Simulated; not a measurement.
# (BaO)2(NaCl)1 [001] superlattice, started as rocksalt type: phonon inputs changed

Which inputs matter for the phonons of (BaO)2(NaCl)1 [001] superlattice, started as rocksalt type, and which break the run?

Main program and level: unnamed code; DFT PBEsol, scalar-relativistic, plane waves, PAW.

The structure was built from a prototype and need not be the compound's stable phase.

### Step 1. The structure

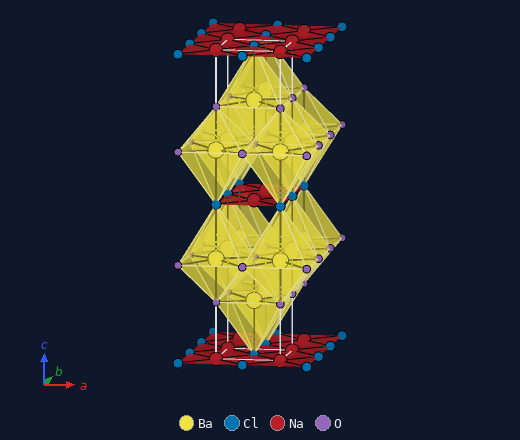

The starting structure, seen slightly off an axis (barium yellow, chlorine blue, sodium red, oxygen purple). 1×2×1 cells are drawn. This picture shows the conventional cell, with its axes. Some periodic images of atoms are drawn too.

### Step 2. Linear response at the zone centre

The cell comes from relaxations at this level that are not shown. The zone centre is the only wavevector solved here; it holds the modes that light can see, as far as symmetry allows. The response to a homogeneous field gives the Born charges and the dielectric tensor, and its change with displacement the Raman tensors.

Input file input.yaml:

```yaml
crystal:
  lattice:
    - [2.7088263131, 2.7088263131, 0.0]
    - [-2.7088263131, 2.7088263131, 0.0]
    - [2.7088263131, 0.0, 9.1614302761]
  atoms:
    - { symbol: Ba, position: [-0.0093181797, 0.0093181797, 0.0186363593] }
    - { symbol: Ba, position: [0.342651513, 0.657348487, 0.314696974] }
    - { symbol: Cl, position: [0.1666666667, 0.8333333333, 0.6666666667] }
    - { symbol: Na, position: [0.6666666667, 0.3333333333, 0.6666666667] }
    - { symbol: O, position: [0.4832420251, 0.5167579749, 0.0335159497] }
    - { symbol: O, position: [0.8500913082, 0.1499086918, 0.2998173836] }
kpoints:
  mp_grid: { grid: [8, 8, 8] }
hamiltonian:
  xc: pbesol
scf:
  occupations: { method: fixed }
output:
  eigenvalues: true
phonons:
  method: dfpt
  dielectric: true
  rigid_motions: translations
  raman: true
```

The run is started by

```
$ dft run input.yaml --threads 8 --pin off --max-ram 14336MiB --backend cpu --events-out ev --progress --plain --runs-dir out
```

Numbers of over 12 decimals in the logs are rounded to 6 here.

Log:

```text
Warning: crystal.symmetry: narrowed to the stabiliser of the run's FFT grids — unitary ops 16 → 4. A phonons.method: dfpt run fills in the rows of the dynamical matrix that it does not solve by its symmetry operations, which is exact only for operations that map its FFT grids onto themselves: filled in by any other, the frequencies could depend on the order in which like atoms are typed, or, by more than the grids' own error, on where the crystal sits among the grids' points. Excluded: 12 operations. The run can therefore solve more perturbations, solve them on more k-points, or both, and cost more. [rest of the remark cut]
Engine: dft, aarch64-unknown-linux-gnu
Pseudopotentials: kind: paw
Pseudopotential: Ba, paw, valence charge 10, recommended cutoff 420 eV (normal), Ba.paw
Pseudopotential: Cl, paw, valence charge 7, recommended cutoff 420 eV (normal), Cl.paw
Pseudopotential: Na, paw, valence charge 9, recommended cutoff 420 eV (normal), Na.paw
Pseudopotential: O, paw, valence charge 6, recommended cutoff 420 eV (normal), O.paw
Functional definition: PBEsol
  exchange = pbesol_x
  correlation = pbesol_c
Crystal: 6 atoms, lattice volume = 134.448 Å³
Basis set: ecut = 420 eV, 2643 PW (Γ), exchange–correlation on 54×54×144 points (8 copies of the dense FFT grid, shifted against one another)
Bands: 30, of which v1, the nominal top of the filled ones, is band 24 counted from 1 (23 counted from 0)
Symmetry: 16 space group operations
k-points: 260 of 512 (irreducible under 1 space group operation, time reversal used)
Non-local potential: Ba, projectors of the file, l = 0: 3, l = 1: 2, l = 2: 2, l = 3: 2
Non-local potential: Cl, projectors of the file, l = 0: 2, l = 1: 2, l = 2: 2
Non-local potential: Na, projectors of the file, l = 0: 3, l = 1: 2, l = 2: 1
Non-local potential: O, projectors of the file, l = 0: 2, l = 1: 2, l = 2: 1
PAW form: soft (Blöchl's): semilocal exchange-correlation on the pseudo side does not see the compensation charge
PAW frozen core: Ba, regenerated for the run's functional, and the local potential with it (the file was generated under x = pbe(κ = 0.804, μ = 0.219515), c = pbe(β = 0.066725))
PAW frozen core: Cl, regenerated for the run's functional, and the local potential with it (the file was generated under x = pbe(κ = 0.804, μ = 0.219515), c = pbe(β = 0.066725))
PAW frozen core: Na, regenerated for the run's functional, and the local potential with it (the file was generated under x = pbe(κ = 0.804, μ = 0.219515), c = pbe(β = 0.066725))
PAW frozen core: O, regenerated for the run's functional, and the local potential with it (the file was generated under x = pbe(κ = 0.804, μ = 0.219515), c = pbe(β = 0.066725))
PAW one-centre angular grid: Ba, 194 points (default); XC on 64 Gauss nodes
PAW one-centre angular grid: Cl, 110 points (default); XC on 64 Gauss nodes
PAW one-centre angular grid: Na, 110 points (default); XC on 64 Gauss nodes
PAW one-centre angular grid: O, 110 points (default); XC on 64 Gauss nodes
Initial density: superposition of atomic densities (neutral atoms: chi_scale 0, normalization atom), corrected by the library's trained network
Initial wavefunctions: pseudopotential atomic-orbital guess
Functional: x = pbesol(κ = 0.804, μ = 0.123457), c = pbesol(β = 0.046)
SCF iter   1: F=—  HF=-15392.122172 eV  |F-HF|=—  |Δ(HF+E_count)|=         —  Δρ=1.20e-2  dr2=2.02e-1  ethr=1.77e-3  ⟨swp⟩=4.9  Hψ=32975  notcnv=0  defer=939
preconditioner: auto → Resta (q_TF=auto, 2.298 Å⁻¹)  ε∞=3.7  [insulator: Δε(μ)=1.844 eV  Ē_g=11.747 eV  n_scr=22 (ndim 8)  ℏωp=19.2 eV  f_vac=0.045  ε∞_Penn≈3.7]
SCF iter   2: F=—  HF=-15392.091990 eV  |F-HF|=—  |Δ(HF+E_count)|=   3.02e-2  Δρ=7.19e-3  dr2=6.15e-2  ethr=4.21e-4  ⟨swp⟩=2.1  Hψ=14883  notcnv=0  defer=1002
SCF iter   3: F=—  HF=-15392.080270 eV  |F-HF|=—  |Δ(HF+E_count)|=   1.17e-2  Δρ=1.13e-3  dr2=3.48e-3  ethr=1.28e-4  ⟨swp⟩=2.0  Hψ=10692  notcnv=0  defer=1035
SCF iter   4: F=—  HF=-15392.079583 eV  |F-HF|=—  |Δ(HF+E_count)|=   6.87e-4  Δρ=3.02e-4  dr2=2.77e-4  ethr=7.25e-6  ⟨swp⟩=2.9  Hψ=14472  notcnv=0  defer=1040
SCF iter   5: F=—  HF=-15392.079551 eV  |F-HF|=—  |Δ(HF+E_count)|=   3.22e-5  Δρ=6.98e-5  dr2=1.25e-5  ethr=5.77e-7  ⟨swp⟩=2.2  Hψ=12731  notcnv=0  defer=1040
SCF iter   6: F=—  HF=-15392.079553 eV  |F-HF|=—  |Δ(HF+E_count)|=   2.31e-6  Δρ=2.05e-5  dr2=7.35e-7  ethr=2.60e-8  ⟨swp⟩=2.3  Hψ=13596  notcnv=0  defer=899
SCF iter   7: F=—  HF=-15392.079551 eV  |F-HF|=—  |Δ(HF+E_count)|=   2.21e-6  Δρ=4.40e-6  dr2=3.06e-8  ethr=1.53e-9  ⟨swp⟩=2.0  Hψ=12219  notcnv=0  defer=445
SCF iter   8: F=—  HF=-15392.079551 eV  |F-HF|=—  |Δ(HF+E_count)|=   2.97e-8  Δρ=9.44e-7  dr2=1.10e-9  ethr=6.37e-11  ⟨swp⟩=2.0  Hψ=13430  notcnv=0  defer=445
SCF iter   9: F=—  HF=-15392.079551 eV  |F-HF|=—  |Δ(HF+E_count)|=  4.89e-10  Δρ=3.57e-7  dr2=1.79e-10  ethr=1.00e-12  ⟨swp⟩=15.8  Hψ=60901  notcnv=0
SCF iter  10: F=-15392.079551 eV  HF=-15392.079551 eV  |F-HF|=1.82e-12  |Δ(HF+E_count)|=  1.82e-11  Δρ=1.10e-7  dr2=1.60e-11  ethr=1.00e-12  ⟨swp⟩=6.6  Hψ=38415  notcnv=0
SCF 1 converged in 10 iterations: F = -15392.079551 eV  dr2 = 1.60e-11
  greatest PAW one-centre occupation: 0.999 electrons in one spin orbital (limit 2), on the Na atom at site 3 (counted from 0), in its partial waves of l = 0
NSCF: frozen V_eff on 3 k-points
DFPT response loops at Γ: preconditioner auto → Resta (q_TF=auto, 2.298 Å⁻¹)  ε∞=5.6 (no band partly filled); β = 1.00, the filter's whole step (`scf.mixing.beta` (0.50) is not read by the response loops at its default; to damp them type it under 1.00, their step now; it binds the ground state too); Broyden in place of MSR1
── the response to a field inside a basis, on 8×8×8 k-points: an SCF that follows is theirs, and a resumed run solves both again ──
Bands: 25, of which v1, the nominal top of the filled ones, is band 24 counted from 1 (23 counted from 0)
k-points: 144
Initial density: handed on by an earlier stage of this run
Initial wavefunctions: pseudopotential atomic-orbital guess (no wavefunctions were taken with the density)
Eigensolver: Dense (144 Hₖ)
SCF iter   1: F=—  HF=-15392.055312 eV  |F-HF|=—  |Δ(HF+E_count)|=         —  Δρ=2.54e-4  dr2=2.58e-5  ethr=1.00e-1
preconditioner: auto → Resta (q_TF=auto, 2.298 Å⁻¹)  ε∞=4.4  [insulator: Δε(μ)=2.074 eV  Ē_g=10.490 eV  n_scr=22 (ndim 8)  ℏωp=19.2 eV  f_vac=0.036  ε∞_Penn≈4.4]
SCF iter   2: F=—  HF=-15392.055312 eV  |F-HF|=—  |Δ(HF+E_count)|=   4.24e-7  Δρ=1.14e-4  dr2=1.44e-5  ethr=5.38e-8
SCF iter   3: F=—  HF=-15392.055312 eV  |F-HF|=—  |Δ(HF+E_count)|=   5.29e-7  Δρ=7.08e-5  dr2=2.11e-6  ethr=2.99e-8
[...]
DFPT response loops at Γ: mixed as the last ones told, above
SCF converged after 10 iterations
Free energy (F): -15392.079551 eV
Harris-Foulkes:  -15392.079551 eV  (|F-HF|=1.82e-12)
Internal energy: -15392.079551 eV  (E = F + TS)
E sigma→0 (E₀):  -15392.079551 eV
Fermi energy:    6.664690 eV
--- Per-component energies (eV) ---
  E_band       = -287.799804
  E_kinetic    = 971.759104
  E_local      = -2836.167844  (includes V_loc(G=0)·N_el)
  E_nonlocal   = 358.477728
  E_hartree    = 1016.553785
  E_xc         = -627.914868
  E_vxc        = -634.608011  (∫ρ·V_xc dr)
  E_paw        = -11479.981510  (= ΣΔE_a)
  E_vpaw       = -180.373302  (= ΣTr[D̂ρ^β])
  E_aug_tail   = 0.004829  (compensation charges beyond the density's cutoff)
  E_ewald      = -2795.317344
  E_core_change = 0.506568  (= ΣΔE_core)
  E_smearing   = -0.000000  (= −TS)
  E_closure    = 0.000000  (closes the sum)
  Σ components = -15392.079551   (vs F -15392.079551, Δ=0.00e0)
--- Band table (eV; the first three rows and the last of 260) ---
  k-point 0: bands = [... 20 lower, 6.3461, 6.3461, 6.4344, 6.4344, 8.6032, 9.1781, 10.3800, 11.6505, ... 2 higher]
  k-point 1: bands = [... 20 lower, 6.3461, 6.3461, 6.4345, 6.4345, 8.6869, 9.1722, 10.4027, 11.4029, ... 2 higher]
  k-point 2: bands = [... 20 lower, 6.3460, 6.3460, 6.4349, 6.4349, 8.8931, 9.1587, 10.4598, 11.0862, ... 2 higher]
  k-point 259: bands = [... 20 lower, 6.6170, 6.6263, 6.6636, 6.6647, 9.4952, 10.0312, 10.7446, 10.7706, ... 2 higher]
--- Phonons (Γ-DFPT): 12 representative perturbations + reference, on 260 of 512 k-points (Σ response iterations 42) ---
  ASR residual: 2.150e-4 → 0.000e0 eV/Å²; symmetrization residual: 5.508e-6 eV/Å²
  The last average, over the group as it would stand without the narrowing to the FFT grids, took up to 2.187e-6 eV/Å² of the zone centre's force constants
  ASR residual per site (eV/Å²): 8.55e-6 8.55e-6 7.95e-5 2.15e-4 1.38e-5 1.38e-5
  Γ frequencies (cm⁻¹): -94.92 0.00 0.00 0.00 49.53 49.53 75.11 75.11 137.55 144.15 144.15 151.12 151.12 154.32 216.38 216.38 237.50 310.69
  ε∞ (high-frequency dielectric tensor):
        3.606605     0.000000     0.000000
        0.000000     3.606605     0.000000
        0.000000     0.000000     3.608494
  softest optical mode at Γ: -94.92 cm⁻¹; the repairs (sum rule, projections) moved no ω² at Γ by more than (2.22 cm⁻¹)²
  Born effective charges Z* (e; rows j = field, columns β = displacement):
    site 0:
         2.76697   -0.00000    0.00000
         0.00000    2.76697    0.00000
        -0.00000    0.00000    2.00599
    site 1:
         2.76697   -0.00000   -0.00000
         0.00000    2.76697    0.00000
         0.00000    0.00000    2.00599
    site 2:
        -1.05242    0.00000    0.00000
         0.00000   -1.05242    0.00000
         0.00000    0.00000   -1.52701
    site 3:
         1.12857   -0.00000    0.00000
        -0.00000    1.12857    0.00000
         0.00000    0.00000    1.27989
    site 4:
        -2.80504    0.00000   -0.00000
        -0.00000   -2.80504    0.00000
        -0.00000    0.00000   -1.88243
    site 5:
        -2.80504   -0.00000    0.00000
        -0.00000   -2.80504    0.00000
         0.00000    0.00000   -1.88243
  Z* charge neutrality: 6.454e-3 e pre-enforcement
  solved inside a basis spanned on kpoints, on 8×8×8 k-points transformed towards the longest dipole: ε∞ is read to err by 1.2e-2, Z* by 1.2e-2 e (field_mesh: kpoints solves on kpoints); Z* is corrected for what the basis lacks
  Raman tensors (in the event stream and the table raman_tensors.tsv): an entry may err by 1.2e-1 Å², one of the second-order susceptibility by 2.0e-19 pm/V (basis, points and sum rule); their sum over the sites missed zero by 1.776e-15 Å² ahead of its enforcement
  optical modes at Γ without the LO–TO term, one row a degenerate level:
      ω (cm⁻¹)  modes    IR ((D/Å)²/amu)  static Raman (Å⁴/amu)  depolarisation
        -94.92      1             4.5625                 0.0000               —
         49.53      2             0.9114                 0.0000               —
         75.11      2             0.0000                 0.1173           0.750
        137.55      1             0.0000                24.0642           0.009
        144.15      2            49.0055                 0.0000               —
        151.12      2             0.0000                 6.1383           0.750
        154.32      1             2.8908                 0.0000               —
        216.38      2             4.6105                 0.0000               —
        237.50      1             0.0000                65.1803           0.460
        310.69      1             7.2798                 0.0000               —
  optical modes at Γ + LO–TO along q̂ = [1.0000, 0.0000, 0.0000]:
      ω (cm⁻¹)  modes    IR ((D/Å)²/amu)  static Raman (Å⁴/amu)  depolarisation
        -94.92      1             4.5625                 0.0000               —
         49.53      1             0.4557                 0.0000               —
         52.26      1             0.0087                 0.0000               —
         75.11      2             0.0000                 0.1173           0.750
        137.55      1             0.0000                24.0642           0.009
        144.15      1            24.5027                 0.0000               —
        151.12      2             0.0000                 6.1383           0.750
        154.32      1             2.8908                 0.0000               —
        209.91      1             0.1483                 0.0000               —
        216.38      1             2.3052                 0.0000               —
        237.50      1             0.0000                65.1803           0.460
        310.69      1             7.2798                 0.0000               —
        378.39      1            27.1067                 0.0000               —
  optical modes at Γ + LO–TO along q̂ = [0.0000, 1.0000, 0.0000]:
      ω (cm⁻¹)  modes    IR ((D/Å)²/amu)  static Raman (Å⁴/amu)  depolarisation
        -94.92      1             4.5625                 0.0000               —
         49.53      1             0.4557                 0.0000               —
         52.26      1             0.0087                 0.0000               —
         75.11      2             0.0000                 0.1173           0.750
        137.55      1             0.0000                24.0642           0.009
        144.15      1            24.5027                 0.0000               —
        151.12      2             0.0000                 6.1383           0.750
        154.32      1             2.8908                 0.0000               —
        209.91      1             0.1483                 0.0000               —
        216.38      1             2.3052                 0.0000               —
        237.50      1             0.0000                65.1803           0.460
        310.69      1             7.2798                 0.0000               —
        378.39      1            27.1067                 0.0000               —
  optical modes at Γ + LO–TO along q̂ = [0.0000, 0.0000, 1.0000]:
      ω (cm⁻¹)  modes    IR ((D/Å)²/amu)  static Raman (Å⁴/amu)  depolarisation
         38.87      1             1.0815                 0.0000               —
         49.53      2             0.9114                 0.0000               —
         75.11      2             0.0000                 0.1173           0.750
        137.55      1             0.0000                24.0642           0.009
        144.15      2            49.0055                 0.0000               —
        151.12      2             0.0000                 6.1383           0.750
        188.75      1             2.0714                 0.0000               —
        216.38      2             4.6105                 0.0000               —
        237.50      1             0.0000                65.1803           0.460
        372.78      1            11.5802                 0.0000               —
```

Elapsed: 9.3 min, on 8 threads of Arm Neoverse V2, shared host; peak memory 5 GiB; 71 min of CPU time.

Reading the cycles: dr2 is the Hartree energy of the density residual (eV), the measure of convergence; HF is the Harris–Foulkes estimate of the energy, which meets the free energy F at convergence.

This step gave:

```
gap on the k-mesh                                       : 1.939 eV
volume per atom                                         : 22.41 Å³
sum-rule residual before enforcement                    : 2.15e-4 eV/Å²
miss of the charge sum rule                             : 0.006454 e
estimated error of the dielectric tensor                : 0.01219
estimated error of the Born charges                     : 0.01206 e
point group                                             : 4/mmm
highest optical mode at the zone centre (no LO-TO term) : 310.7 cm⁻¹
lowest optical zone-centre mode                         : -94.92 cm⁻¹
mean high-frequency dielectric constant                 : 3.607
largest Born charge (third of the trace)                : 2.513 e
top of the zone-centre spectrum with the field          : 378.4 cm⁻¹
```

Without the LO-TO term. Patterns of degenerate modes are one choice out of their space. The modes at Γ (shares of kinetic energy by element, %) (negative means imaginary):

```csv
mode,frequency (cm⁻¹),symmetry,Ba %,Cl %,Na %,O %
1,-94.9,A2u,2,1,88,9
2,0.0,acoustic,75,10,6,9
3,0.0,acoustic,75,10,6,9
4,0.0,acoustic,75,10,6,9
5,49.5,Eu,17,54,28,0
6,49.5,Eu,17,54,28,0
7,75.1,Eg,99,0,0,1
8,75.1,Eg,99,0,0,1
9,137.6,A1g,96,0,0,4
10,144.2,Eu,7,1,0,91
11,144.2,Eu,7,1,0,91
12,151.1,Eg,1,0,0,99
13,151.1,Eg,1,0,0,99
14,154.3,A2u,14,86,0,0
15,216.4,Eu,0,35,65,0
16,216.4,Eu,0,35,65,0
17,237.5,A1g,4,0,0,96
18,310.7,A2u,9,4,5,81
```

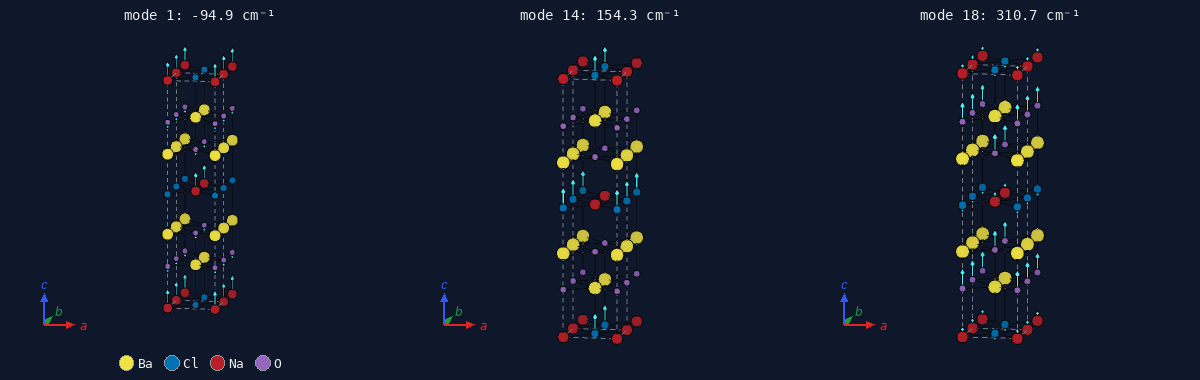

Displacement patterns of modes 1, 14 and 18 at Γ; arrows are exaggerated. 1×2×1 conventional cells are drawn. Some periodic images of atoms are drawn too.

Before it was imposed, the acoustic sum rule was missed by 2.1e-4 eV/Å² and the charge sum rule by 0.0065 e. Small misses are needed for a sound result but don't prove that mesh and cutoff are converged. The lowest optical mode is imaginary, 94.9i cm⁻¹, so the energy falls along it.

### Step 3. Test: a key typed from memory

The change under test: a key typed from memory. Against the base run the input also has no field response, no Raman tensors and a cap on SCF iterations.

Edit input.yaml of step 2 so:

```diff
@@ -18,2 +18,3 @@
   occupations: { method: fixed }
+  max_iter: 80
 output:
@@ -22,4 +23,2 @@
   method: dfpt
-  dielectric: true
-  rigid_motions: translations
-  raman: true
+  eigenvector: [2, 2, 2]
```

Log:

```text
Error: YAML parse error: error: line 24 column 3: unknown field `eigenvector`, expected one of method, supercell, amplitude, qpath, qmesh, interpolated_qmesh, qpoints, eigenvectors, temperatures, dr2_threshold, exx_dynamical_matrix_threshold, symmetry_images, mixed_precision, dielectric, raman, dynamical_quadrupoles, non_analytic_term, field_mesh, carrier_screening, isolated, response_accuracy, lo_to_directions, rigi [...]
  --> <input>:24:3
   |
22 | phonons:
23 |   method: dfpt
24 |   eigenvector: [2, 2, 2]
   |   ^ unknown field `eigenvector`, expected one of method, supercell, amplitude, qpath, qmesh, interpolated_qmesh, qpoints, eigenvectors, temperatures, dr2_threshold, exx_dynamical_matrix_threshold, symmetry_images, mixed_precision, dielectric, raman, dynamical_quadrupoles, non_analytic_term, field_mesh, carrier_screening, isolated, response_accuracy, lo_to_directions, rigid_motions, displaced_sites, displacement_patterns, masses, electron_phonon_deformation_potentials, third_order, lattice_thermal_conductivity, electrical_resistivity, superconductivity, electron_phonon_force_constants, electron_occupations, carrier_mobility, self_consistent, thermal_expansion, commensurate_couplings
```

The job ended after 0.02 s (8 threads; peak memory 0.022 GiB).

The input was rejected at the start.

The program's message: “Error: YAML parse error: error: line 24 column 3: unknown field `eigenvector`, expected one of method, supercell, amplitude, qpath, qmesh, interpolated_qmesh, qpoints, eigenvectors, temperatures, dr2_ …”

A key was misspelt on purpose.

(Part 1 of 2 ends here.)

[Logs are printed without paths, hosts, clocks, repeated set-up lines and the standing remarks that a program may print on its own settings, such as how far it seeks lower states.]

[Hosts, paths, dates, database ids (printed as entryN), source tags and the programs' standing remarks are cut or masked in the printed files.]
